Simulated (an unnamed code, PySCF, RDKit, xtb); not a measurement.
# C2H4AlO: from the formula to a structure

Task: start from the formula C2H4AlO (odd number of electrons), draw up candidate structures, narrow them down in stages, and characterise the one that lies lowest at 298.15 K.

Plan: many cheap relaxations first (GFN2-xTB), then density-functional screening, relaxation at B3LYP-D3(BJ)/def2-SVP, vibrations and a final energy. The numbers are computed, not measured.

3 further runs of the same task are left out: 3 set aside as unsound or not needed.

## (1) Drawing up candidates

All bonding patterns within simple valence rules are listed by program: one Lewis structure each, at most two rings and one unusual centre or charged pair. O–O, O–halogen and N–halogen bonds and N–N–N chains are not drawn. That gives 98 candidates, of which 1 could not be built in three dimensions.

c007 C=C[O][AlH]; c015 [CH2][Al]1[CH2][O]1; c029 [OH2+][AlH-]1[C]=[CH]1; c036 [CH2-][Al+][CH]O; c056 C[C@H]([O])[Al]; c065 [CH2][CH2][Al+][O-]; c066 [C]#C[OH+][AlH3-]; c070 [CH2]O[C][AlH2]; c074 [CH3][AlH][C]=O; c098 C[C][O][AlH]; c105 [CH]1C=[O+][AlH2-]1; c107 O/C=[CH]\[AlH]; c131 [C]1=[CH][AlH2-][OH+]1; c136 [CH][O][AlH][CH2]; c139 [CH2][AlH][C]O; c144 CO[C][AlH]; c166 [CH2]O[CH-][AlH+]; c167 [AlH][C@@H]1CO1; c179 [C]1=C[OH+][AlH2-]1; c180 [CH3][Al@@H-]1[C]=[O+]1; c200 [CH]=C=[O+][AlH3-]; c281 C[CH][O][Al]; c305 C[C][Al][OH]; c306 [CH][Al][O]C; c324 [CH2][C](=O)[AlH2]; c334 O/[C]=[CH]/[AlH2]; c361 [CH][O][Al][CH3]; c367 [CH]=[C](O)[AlH2]; c368 [CH]1[CH2][AlH][O]1; c374 [CH2][C@H](O)[Al]; c388 [CH3][Al][CH]=O; c392 O/C=[CH]/[AlH]; c399 [CH]1C[O][AlH]1; c401 [CH]=C[O][AlH2]; c402 [CH2]O[CH2][Al]; c412 C[C]1[O][AlH]1; c414 [CH]=[C]1[OH+][AlH2-]1; c416 C=[C][O][AlH2]; c422 [CH2]1O[CH2][Al]1; c434 OC[C][AlH]; and 57 more.

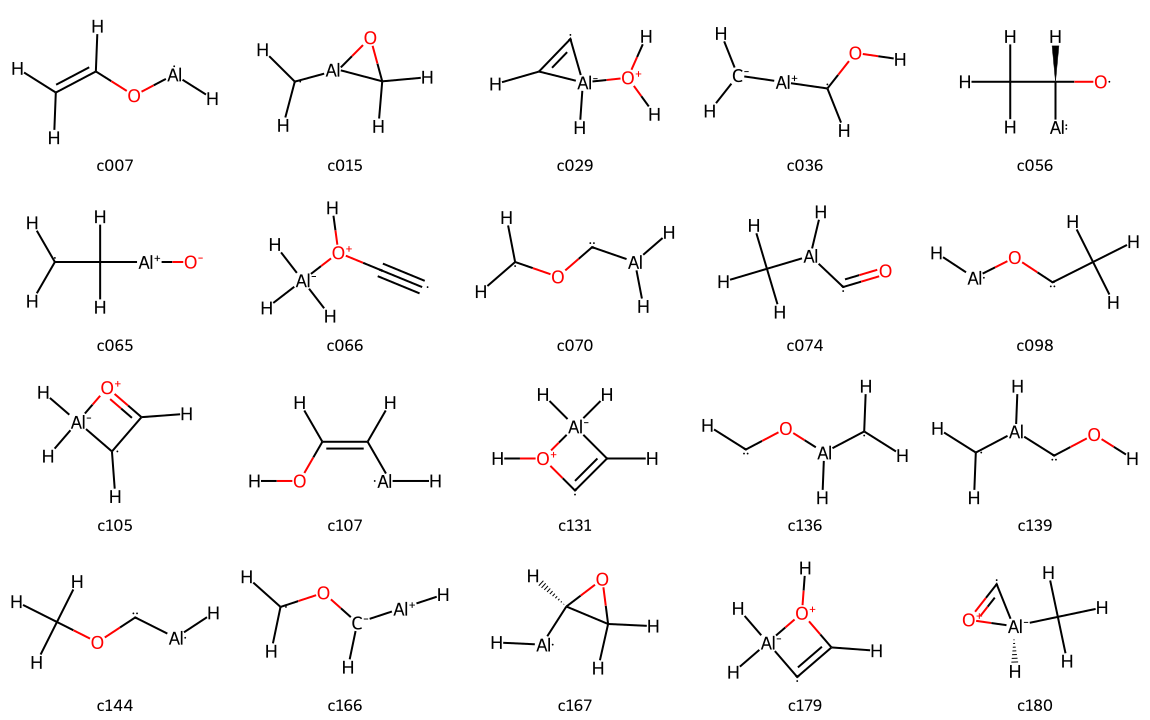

Structural formulas of the candidates (the first 20).

Candidates are built by distance geometry, with a force field where one applies, in up to four conformers (letters a to d). 10 starts with atoms placed at random are added, to find patterns that the rules miss.

## (2) First filter: tight binding

All 141 starts are relaxed the same way. One of them, c608a (enumerated, embedded by distance geometry and UFF), in full:

Input file start.xyz:

```xyz
8
c608a
C      3.018046    -1.358859    -0.401435
C      2.257001    -0.865559     0.821306
Al     1.515832    -2.481063     1.819368
O     -0.290587    -2.584059     2.094676
H      3.405580    -0.491500    -0.949377
H      1.437236    -0.209293     0.484207
H      2.938712    -0.330428     1.495280
H     -0.619060    -3.091571     1.250510
```

Run with:

```bash
$ xtb start.xyz --gfn 2 --opt --uhf 1
```

The log of the run, shortened:

```text
* xtb version 6.7.1
[...]
          :  # basis functions                  26          :
[...]
          :  # electrons                        21          :
[...]
          :  Hamiltonian                  GFN2-xTB          :
[...]
          :  net charge                          0          :
          :  unpaired electrons                  1          :
[...]
   *** convergence criteria satisfied after 20 iterations ***
[...]
   *** GEOMETRY OPTIMIZATION CONVERGED AFTER 36 ITERATIONS ***
[...]
   *** convergence criteria satisfied after 3 iterations ***
[...]
         ::                     SUMMARY                     ::
         :::::::::::::::::::::::::::::::::::::::::::::::::::::
         :: total energy             -11.411737186190 Eh    ::
         :: gradient norm              0.000595730367 Eh/a0 ::
         :: HOMO-LUMO gap              1.640449562928 eV    ::
         ::.................................................::
         :: SCC energy               -11.555916438047 Eh    ::
         :: -> isotropic ES            0.035628452723 Eh    ::
         :: -> anisotropic ES          0.003705182147 Eh    ::
         :: -> anisotropic XC          0.003121663425 Eh    ::
         :: -> dispersion             -0.003619630899 Eh    ::
         :: repulsion energy           0.144179251857 Eh    ::
         :: add. restraining           0.000000000000 Eh    ::
         :: total charge               0.000000000000 e     ::
         :::::::::::::::::::::::::::::::::::::::::::::::::::::
[...]
        11        1.0000           -0.2824355              -7.6855 (HOMO)
        12                         -0.2221500              -6.0450 (LUMO)
[...]
          | TOTAL ENERGY              -11.411737186190 Eh   |
          | GRADIENT NORM               0.000595730367 Eh/α |
          | HOMO-LUMO GAP               1.640449562928 eV   |
           -------------------------------------------------
[...]
```

## (3) Distinct minima at GFN2-xTB

141 of the 141 relaxations converged; 56 ended on a minimum already found. 85 distinct structures remain, the lowest 22 here:

| label | start | SMILES after | spin | energy (kcal/mol) | note |
| --- | --- | --- | --- | --- | --- |
| c007b | drawn | C=C[O][AlH] | doublet | 0.0 |  |
| c368a | drawn | C=C[O][AlH] | doublet | 0.1 | bonds changed |
| c634b | drawn | C=[CH][Al][OH] | doublet | 11.7 | bonds changed |
| c735a | drawn | C=[CH][Al][OH] | doublet | 12.4 |  |
| c608b | drawn | C=[CH][Al][OH] | doublet | 12.5 | bonds changed |
| c599a | drawn | C=[CH][Al][OH] | doublet | 13.0 | bonds changed |
| c416b | drawn and random | C=[C][O][AlH2] | doublet | 13.6 |  |
| c499 | random and drawn | C=[C][AlH][OH] | doublet | 17.1 |  |
| c844a | drawn | [CH2]1[CH2][Al][O]1 ‡ | doublet | 17.6 |  |
| c200a | drawn | [CH][C][O][AlH3] ‡ | doublet | 17.6 |  |
| c887a | drawn | [OH][AlH]1[CH][CH]1 ‡ | doublet | 18.4 | bonds changed |
| c281a | drawn | C[CH][O][Al] | doublet | 19.1 |  |
| c963a | drawn | [CH2][C]1[O][AlH2]1 ‡ | doublet | 19.2 |  |
| c956a | drawn | [CH]1[CH][AlH2][O]1 ‡ | doublet | 22.8 | bonds changed |
| c887b | drawn | [CH]=[CH][AlH][OH] | doublet | 23.1 |  |
| c401b | drawn | [CH]=C[O][AlH2] | doublet | 24.4 |  |
| c802a | drawn | [CH3][CH][Al][O] ‡ | doublet | 24.7 |  |
| c401a | drawn | [CH]=C[O][AlH2] | doublet | 25.5 |  |
| c686a | drawn | [O][Al]1[CH2][CH2]1 ‡ | doublet | 26.3 |  |
| c065a | drawn | [CH2][CH2][Al][O] ‡ | doublet | 27.1 |  |
| c605a | drawn | [CH2]C[O][Al] | doublet | 28.2 |  |
| c656 | random | [CH][C][AlH2][OH] ‡ | doublet | 29.8 |  |

‡ marks the bonded skeleton alone, with all bonds drawn single: no Lewis structure was assigned that passes a check against the bond lengths.

GFN2-xTB has no spin polarisation, so it can't rank spin states and is rough for open shells.

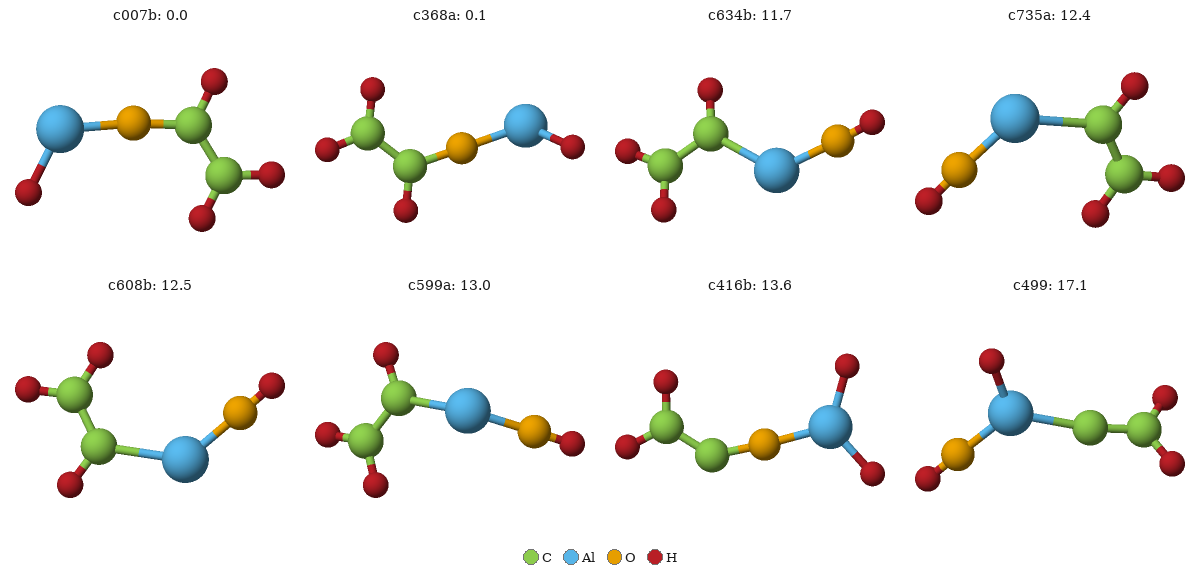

The 8 lowest minima that did not fall apart, with their GFN2-xTB energies in kcal/mol.

## (4) Second filter: single points

A choice of the minima (the low ones first, few conformers of a pattern, up to a cap) and the lowest that fell apart get a single point at r2SCAN-D4/def2-SVP on the tight-binding geometry, and one at HF/STO-3G for comparison. Within 40 kcal/mol but not screened, among others: c608b, c599a, c686a, c065a, c605a, c656, c399a, c414a, c906a, c674a and 2 more. The first, c007b:

Input file input.yaml:

```yaml
crystal:
  periodic: [false, false, false]
  atoms:
    - {symbol: C, position_ang: [0.354371, -0.880246, 1.168621]}
    - {symbol: C, position_ang: [1.081364, 0.220875, 1.131184]}
    - {symbol: Al, position_ang: [-0.252987, 2.910023, 0.994833]}
    - {symbol: O, position_ang: [0.560800, 1.464564, 1.071571]}
    - {symbol: H, position_ang: [0.817417, -1.847710, 1.216351]}
    - {symbol: H, position_ang: [-0.720577, -0.835725, 1.153993]}
    - {symbol: H, position_ang: [2.165958, 0.199817, 1.144707]}
    - {symbol: H, position_ang: [-1.833259, 2.948841, 0.898474]}
basis:
  gaussian: {orbitals: def2-SVP}
magnetization: {spin_polarized: true, initial_magnetization: 1}
hamiltonian: {xc: r2scan, dispersion: d4}
scf: {lower_state_search: "off"}
```

Run with:

```bash
$ dft run input.yaml --threads 2 --pin off --max-ram 4350MiB --events-out events.jsonl --progress --plain --runs-dir runs
```

The log of the run, shortened:

```text
Warning: RAYON_NUM_THREADS=2 ignored (pool sized by the plan → 2); use --threads N
Functional definition: r2SCAN
  name "r2SCAN"
[...]
884 factors; their error is unknown
[...]
mean field -10773.76234921 eV, -395.9284636152 hartree, gradient 8.1e-6 eV, S^2 0.754923; 0 other end points of the search recorded, 0 dependent functions left out
reference -10773.76236358 eV, -395.9284641433 hartree; 19, 18 occupied and 61, 62 virtual orbitals, 884 factors
Total energy: -10773.79734400 eV, -395.9297496500 hartree
Checks for a lower state left out: stability, starts, cluster_reference, orbital_swaps, neighbouring_geometries, increment
```

It took 3.9 s on 2 threads of Intel Xeon at 2.50GHz (Skylake/Cascade Lake), shared host.

Relative energies in kcal/mol, each column from its lowest structure that stays in one piece:

| label | SMILES | spin | GFN2-xTB | HF/STO-3G | r2SCAN-D4/def2-SVP |
| --- | --- | --- | --- | --- | --- |
| c634b | C=[CH][Al][OH] | doublet | 11.7 | 44.0 | 0.0 |
| c281a | C[CH][O][Al] | doublet | 19.1 | 8.3 | 0.8 |
| c735a | C=[CH][Al][OH] | doublet | 12.4 | 44.8 | 1.1 |
| c844a | [CH2]1[CH2][Al][O]1 ‡ | doublet | 17.6 | 0.0 | 1.8 |
| c368a | C=C[O][AlH] | doublet | 0.1 | 37.4 | 8.4 |
| c007b | C=C[O][AlH] | doublet | 0.0 | 37.4 | 8.8 |
| c499 | C=[C][AlH][OH] | doublet | 17.1 | 35.0 | 12.9 |
| c887a | [OH][AlH]1[CH][CH]1 ‡ | doublet | 18.4 | 72.3 | 21.6 |
| c887b | [CH]=[CH][AlH][OH] | doublet | 23.1 | 49.8 | 24.5 |
| c802a | [CH3][CH][Al][O] ‡ | doublet | 24.7 | 54.3 | 27.8 |
| c416b | C=[C][O][AlH2] | doublet | 13.6 | 28.8 | 31.6 |
| c963a | [CH2][C]1[O][AlH2]1 ‡ | doublet | 19.2 | 25.8 | 31.6 |
| c956a | [CH]1[CH][AlH2][O]1 ‡ | doublet | 22.8 | 21.7 | 36.0 |
| c401a | [CH]=C[O][AlH2] | doublet | 25.5 | 43.4 | 41.9 |
| c401b | [CH]=C[O][AlH2] | doublet | 24.4 | 44.3 | 42.7 |
| c200a | [CH][C][O][AlH3] ‡ | doublet | 17.6 | 90.0 | 75.3 |
| c875 | [C]1[O][CH][AlH]1.[H][H] ‡ | doublet | 132.6 | 152.1 | 157.6 |

‡ marks the bonded skeleton alone, with all bonds drawn single: no Lewis structure was assigned that passes a check against the bond lengths.

Measured from c634b, GFN2-xTB misplaces c200a by 69 kcal/mol against r2SCAN-D4/def2-SVP, so minima dropped on its energies alone could hide the lowest isomer.

(Continued in part 2 of 3.)
